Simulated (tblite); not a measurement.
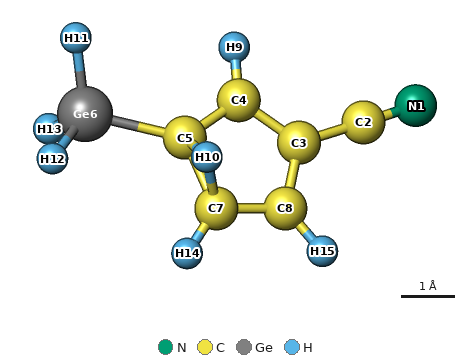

The structure as given in the input (ball-and-stick view, seen at a tilt; atoms are numbered from 1 in the order of the input). Sticks mark near contacts. Bond lengths as drawn: C–C 1.39 to 1.51 Å, C–Ge 1.94 Å, C–H 1.07 to 1.28 Å, C–N 1.15 Å and Ge–H 1.49 Å.

C6H7GeN: saddle-point search

C6H7GeN, computed with GFN2-xTB saddle search (eigenvector following) and harmonic vibrations, gas phase (tblite 0.8.0).

### The input
```
{"job": {"xc": "GFN2-xTB", "basis": "xTB", "kind": "saddle"}, "charge": 0, "multiplicity": 1}
N      1.861712    -0.381274    -3.741046
C      1.299850    -0.399501    -2.740993
C      0.608754    -0.406401    -1.517520
C      0.760834     0.543946    -0.507525
C     -0.082210     0.216399     0.564248
Ge    -0.556870     1.314043     2.092837
C     -0.795161    -1.040292     0.141607
C     -0.344720    -1.358355    -1.133747
H      1.418510     1.394118    -0.542907
H      0.185194    -0.971723     0.961942
H      0.659758     1.950652     2.674749
H     -1.188609     0.431909     3.121100
H     -1.527070     2.376038     1.703945
H     -1.637409    -1.476123     0.652154
H     -0.662562    -2.193435    -1.728845
```

The first line tells a small driver script what to run in tblite; the rest is the geometry in Å.

Run as:
```bash
OMP_NUM_THREADS=1 python <driver script> task.json out
```

### Output
```
step      E/eV     max force
  0    -575.05362   0.0378
  1    -575.05424   0.0569
  2    -575.05434   0.0070
  3    -575.05437   0.0030
lowest wavenumbers (cm-1): -1060.9 72.2 95.5 104.7 185.9 204.4
```

### Trajectory as extended XYZ (Å, eV, eV/Å), 4 frames, from step=0 to step=3
```
15
Properties=species:S:1:pos:R:3:forces:R:3 step=0 energy=-575.05362
N     1.8617   -0.3813   -3.7410    0.0110  -0.0170   0.0000
C     1.2999   -0.3995   -2.7410    0.0060   0.0130  -0.0150
C     0.6088   -0.4064   -1.5175   -0.0100   0.0200   0.0020
C     0.7608    0.5439   -0.5075   -0.0050  -0.0030   0.0250
C    -0.0822    0.2164    0.5642   -0.0120   0.0210   0.0050
Ge   -0.5569    1.3140    2.0928    0.0090  -0.0150  -0.0180
C    -0.7952   -1.0403    0.1416    0.0290  -0.0030   0.0240
C    -0.3447   -1.3584   -1.1337    0.0040  -0.0080   0.0030
H     1.4185    1.3941   -0.5429   -0.0080  -0.0050   0.0010
H     0.1852   -0.9717    0.9619   -0.0010  -0.0080  -0.0090
H     0.6598    1.9507    2.6747   -0.0030   0.0090  -0.0050
H    -1.1886    0.4319    3.1211   -0.0030  -0.0010  -0.0010
H    -1.5271    2.3760    1.7039    0.0050   0.0000   0.0080
H    -1.6374   -1.4761    0.6522   -0.0060   0.0050  -0.0010
H    -0.6626   -2.1934   -1.7288   -0.0150  -0.0100  -0.0180
15
Properties=species:S:1:pos:R:3:forces:R:3 step=1 energy=-575.05424
N     1.8962   -0.4090   -3.7223   -0.0290   0.0000   0.0490
C     1.3144   -0.4045   -2.7331    0.0240  -0.0010  -0.0420
C     0.6067   -0.4000   -1.5183    0.0030  -0.0010  -0.0050
C     0.7642    0.5409   -0.5006    0.0000  -0.0010  -0.0010
C    -0.0854    0.2133    0.5662   -0.0010  -0.0030  -0.0020
Ge   -0.5533    1.3103    2.0958   -0.0020   0.0160   0.0240
C    -0.8082   -1.0335    0.1319    0.0020   0.0020   0.0000
C    -0.3580   -1.3460   -1.1448    0.0020   0.0000  -0.0020
H     1.4292    1.3855   -0.5270   -0.0020  -0.0020   0.0000
H     0.1736   -0.9766    0.9549   -0.0010   0.0000   0.0000
H     0.6576    2.0097    2.6195   -0.0310  -0.0160  -0.0110
H    -1.1131    0.4192    3.1608    0.0120   0.0210  -0.0220
H    -1.5827    2.3266    1.7295    0.0220  -0.0200   0.0100
H    -1.6561   -1.4645    0.6372    0.0010   0.0010  -0.0010
H    -0.6852   -2.1713   -1.7497    0.0020   0.0030   0.0020
15
Properties=species:S:1:pos:R:3:forces:R:3 step=2 energy=-575.05434
N     1.8898   -0.4061   -3.7254   -0.0010  -0.0010   0.0030
C     1.3109   -0.4032   -2.7349    0.0010   0.0010  -0.0030
C     0.6059   -0.3999   -1.5188    0.0010   0.0000   0.0000
C     0.7617    0.5427   -0.5026    0.0000   0.0000   0.0000
C    -0.0853    0.2138    0.5659    0.0000   0.0010   0.0000
Ge   -0.5539    1.3107    2.0953    0.0010  -0.0030  -0.0040
C    -0.8044   -1.0359    0.1342    0.0000   0.0000   0.0000
C    -0.3549   -1.3486   -1.1426   -0.0010  -0.0010   0.0000
H     1.4237    1.3895   -0.5313    0.0010   0.0010   0.0000
H     0.1782   -0.9746    0.9560    0.0000   0.0000   0.0000
H     0.6570    1.9933    2.6333    0.0060   0.0030   0.0020
H    -1.1325    0.4237    3.1499   -0.0020  -0.0040   0.0050
H    -1.5660    2.3393    1.7253   -0.0050   0.0040  -0.0020
H    -1.6501   -1.4689    0.6414   -0.0010   0.0000   0.0000
H    -0.6801   -2.1758   -1.7457    0.0000   0.0000   0.0000
15
Properties=species:S:1:pos:R:3:forces:R:3 step=3 energy=-575.05437
N     1.8940   -0.4077   -3.7229    0.0020  -0.0010  -0.0020
C     1.3135   -0.4042   -2.7334   -0.0020   0.0010   0.0020
C     0.6068   -0.4002   -1.5183    0.0000   0.0000   0.0000
C     0.7638    0.5410   -0.5009    0.0000   0.0000   0.0000
C    -0.0854    0.2132    0.5662    0.0000   0.0000   0.0000
Ge   -0.5534    1.3105    2.0956    0.0000   0.0000   0.0000
C    -0.8073   -1.0341    0.1323    0.0000   0.0000   0.0000
C    -0.3570   -1.3467   -1.1443    0.0000   0.0000   0.0000
H     1.4281    1.3861   -0.5278    0.0000   0.0000   0.0000
H     0.1745   -0.9763    0.9553    0.0000   0.0000   0.0000
H     0.6558    2.0055    2.6222    0.0000   0.0000   0.0000
H    -1.1170    0.4218    3.1576    0.0000   0.0000   0.0000
H    -1.5778    2.3288    1.7293    0.0000   0.0000   0.0000
H    -1.6548   -1.4655    0.6379    0.0000   0.0000   0.0000
H    -0.6837   -2.1723   -1.7488    0.0000   0.0000   0.0000
```

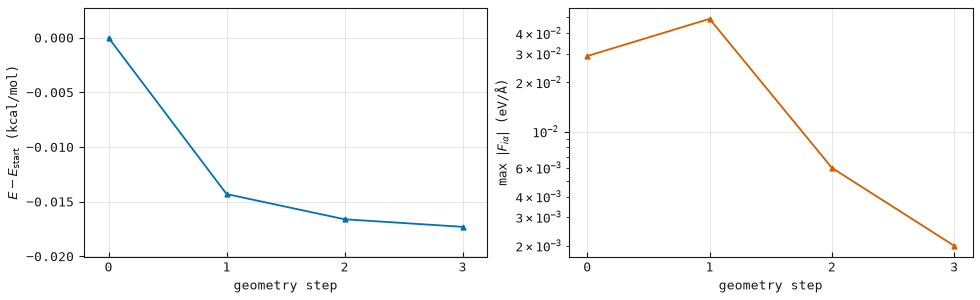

Progress of the saddle-point search, step by step (steps are counted from 0).

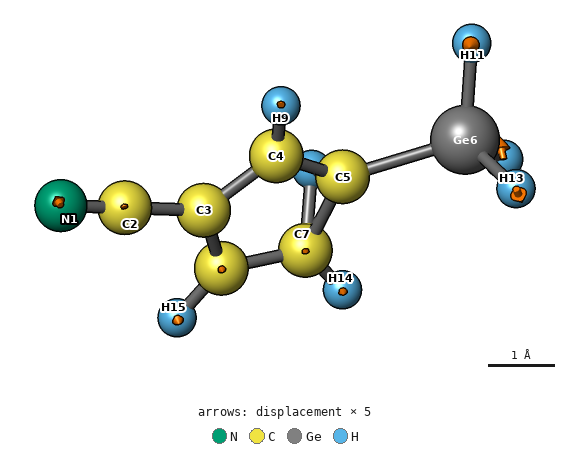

The starting structure with the displacements as orange arrows, magnified 5 times (ball-and-stick view, seen at an oblique angle). The two geometries are laid on each other by the best rigid fit. The energy falls by 0.02 kcal/mol in 3 geometry steps. The largest force component goes from 0.029 to 0.002 eV/Å. The atom that moves furthest after the best rigid fit is H12 (0.081 Å). Largest moves by element: H 0.081 Å, N 0.045 Å, C 0.020 Å, Ge 0.006 Å. (Atoms are counted from 1 in the order of the input.)

### Summary

```json
{"quantity": "outcome", "value": "converged"}
{"quantity": "total energy", "value": "−575.0544 eV"}
{"quantity": "point group", "value": "C1"}
{"quantity": "hardware", "value": "1 CPU thread, shared host"}
{"quantity": "wall time", "value": "2.4 s"}
{"quantity": "peak memory", "value": "0.2 GiB"}
```

Hardware used: one thread of Arm Neoverse V1. The machine was shared with other jobs.
